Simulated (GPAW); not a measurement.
# STM contrast on H/Co(0001), part 2 of 2

Aim: Tersoff-Hamann images of H/Co(0001) at several biases.

GPAW 26.7.0; GPAW, PAW setups; slab in vacuum, relaxation (the session's first sound run).

So far. Step 2 (Relaxation): The relaxation lowered the energy of the cell by 0.229 eV (energies extrapolated to zero smearing; the optimiser's log prints free energies). The largest force left on a free atom is 0.0099 eV/Å.

### Step 3. The slab's potential (continued)

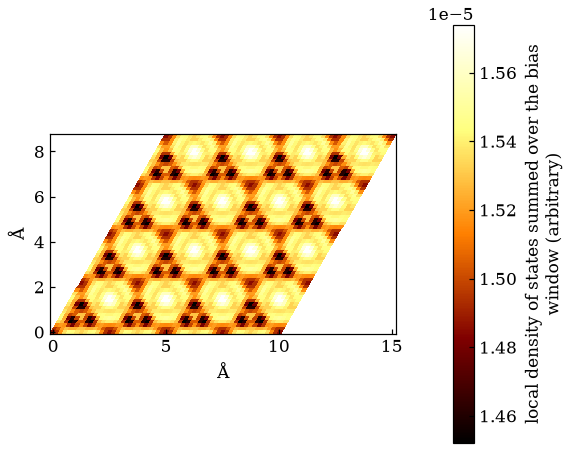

Local density of states summed over the bias window over a1 and a2. Sample bias -0.5 V, constant height 3.0 Å over the top atom. The cell is repeated, with its origin at the lower left corner.

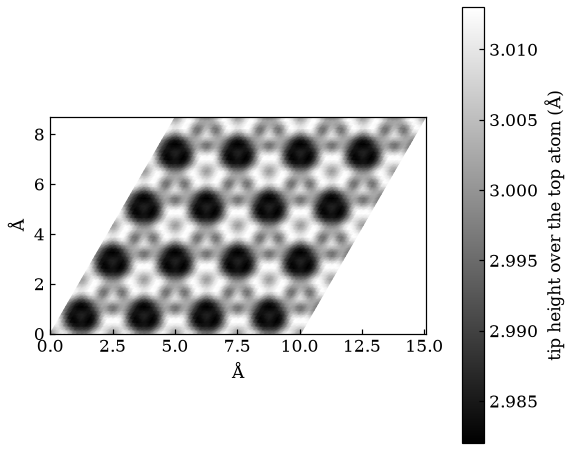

Tip height over the top atom over a1 and a2. Sample bias 0.5 V, constant current at the mean current 3.0 Å over the top atom. The cell is repeated, with its origin at the lower left corner.

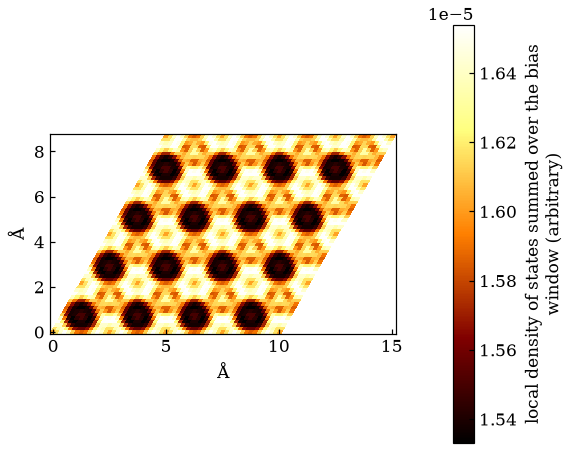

Local density of states summed over the bias window over a1 and a2. Sample bias 0.5 V, constant height 3.0 Å over the top atom. The cell is repeated, with its origin at the lower left corner.

Force by atom:

```tsv
atom	x (eV/Å)	y (eV/Å)	z (eV/Å)	size
Co1	0.000	0.000	0.387	0.387
Co2	0.000	0.000	-0.382	0.382
Co3	0.000	0.000	-0.002	0.002
Co4	0.000	0.000	0.007	0.007
H5	0.000	0.000	-0.010	0.010
```

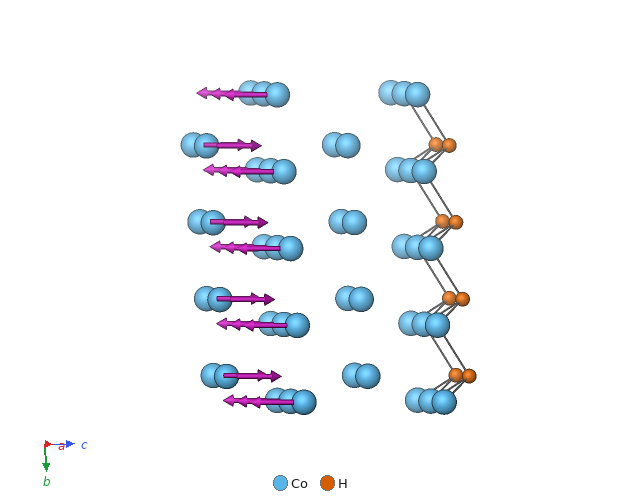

Force as arrows, the longest 0.387 eV/Å. Bonds to atoms that aren't drawn are left out. 2×4×1 cells are drawn. Some periodic images of atoms are drawn too.

The potential is flat to 0.001 eV/Å where it is read, so the vacuum is wide enough.

### Step 4. A changed run

One more run, with changed settings.

The input, run.py:

```python
import json
import numpy as np
from ase import Atoms
from gpaw import GPAW, PW

slab = Atoms(
    ['Co', 'Co', 'Co', 'Co', 'H'],
    positions=[
        [2.51000, 1.44915, 7.00000],
        [0.00000, 0.00000, 9.03561],
        [2.51000, 1.44915, 11.06565],
        [-0.00000, 0.00000, 13.07167],
        [2.51000, 1.44915, 13.98384]],
    cell=[[2.51, 0.0, 0.0], [1.255, 2.17372, 0.0], [0.0, 0.0, 20.71087]],
    pbc=[True, True, False],
    magmoms=[1.7, 1.7, 1.7, 1.7, 0.0])

slab.calc = GPAW(mode=PW(500), xc='pbe96', kpts={'size': (14, 14, 1), 'gamma': True},
                 occupations={'name': 'fermi-dirac', 'width': 0.1}, nbands='160%',
                 convergence={'density': 1e-05}, maxiter=75,
                 poissonsolver={'dipolelayer': 'xy'},
                 symmetry={'tolerance': 1e-3}, txt='slab.txt')
result = {}
energy = slab.get_potential_energy()
fermi = slab.calc.get_fermi_level()
v = slab.calc.get_electrostatic_potential().mean((0, 1)) - fermi
n = slab.calc.get_pseudo_density().mean((0, 1))
L = slab.cell[2, 2]
z = np.arange(len(v)) * L / len(v)
low, high = slab.positions[:, 2].min(), slab.positions[:, 2].max()
below, above = np.interp([low - 4.8, high + 4.8], z, v)
slopes = [np.interp(x, z, np.gradient(v, z)) for x in (low - 4.8, high + 4.8)]
eps = np.array([[slab.calc.get_eigenvalues(k, s) for k in range(len(slab.calc.get_ibz_k_points()))]
                for s in range(slab.calc.get_number_of_spins())]) - fermi
top, bottom = eps[eps < 0].max(), eps[eps > 0].min()
dipole = slab.get_dipole_moment()[2]
print(f'energy {energy:.4f} eV, Fermi level {fermi:.4f} eV, dipole {dipole:.5f} e A')
print(f'potential 4.8 A off the faces, from the Fermi level: lower {below:.4f} eV, upper {above:.4f} eV')
print(f'slope of the potential there: lower {slopes[0]:.5f}, upper {slopes[1]:.5f} eV/A')
print(f'nearest levels on the mesh: {top:.4f} and {bottom:.4f} eV')
print('magnetic moment', round(slab.get_magnetic_moment(), 3))
result.update(energy=energy, fermi=fermi, dipole=dipole, below=below, above=above, slopes=slopes, edges=[top, bottom],
              z=z.tolist(), v=v.tolist(), n=n.tolist(), positions=slab.positions.tolist(),
              forces=slab.get_forces(apply_constraint=False).tolist(), moments=slab.get_magnetic_moments().tolist())
json.dump(result, open('result.json', 'w'))
```

Command:

```sh
$ OMP_NUM_THREADS=1 OPENBLAS_NUM_THREADS=1 python run.py
```

Output:

```text
NameError: Unknown functional: pbe96.
```

Run time: 0.64 s. Hardware: 1 thread of Arm Neoverse V2, shared host; peak memory 0.1 GiB.

The program refused the input before any cycle.

The program's message: “NameError: Unknown functional: pbe96.”

The change that led to it: xc = "pbe96".

### Step 5. Results

```yaml
work_function_upper_and_lower_face: 4.874 and 4.990 eV
dipole_along_the_normal: 0.00351 e Å
corrugation_at_minus_0p5_v: 0.0324 Å as printed, 0.020 Å or less without short-wave noise
corrugation_at_0p5_v: 0.0309 Å
```

In words: At -0.5 V GPAW's map carries short-wave noise, which can't be real at this height: without waves under 1.5 Å it spans 0.020 Å against 0.032 Å printed. The reading below uses the filtered value, which may still be too high. In GPAW's constant-current maps the tip height varies by under 0.05 Å at every bias shown (0.031 Å at most), which is near the numerical ripple of the maps: an s-wave tip would see an almost flat surface. Negative sample bias images filled states, positive bias empty ones. The two faces differ by 0.12 eV, the step that the slab's dipole makes (e p/(ε0 A) gives 0.12 eV), so the dipole layer is needed. The images are of Tersoff-Hamann type: an s-wave tip, no tip-sample forces, heights closer than in a microscope. The cell of 5.46 Å² holds one H, started on one chosen site; other sites and coverages weren't tried. One magnetic start was tried; another order may lie lower. The in-plane lattice was kept as typed, which isn't the functional's own and leaves some strain; spin-orbit coupling and temperature are left out.

[Logs are printed without paths, hosts, clocks, repeated set-up lines and the standing remarks that a program may print on its own settings, such as how far it seeks lower states.]

[Hosts, paths, dates, database ids (printed as entryN), source tags and the programs' standing remarks are cut or masked in the printed files.]
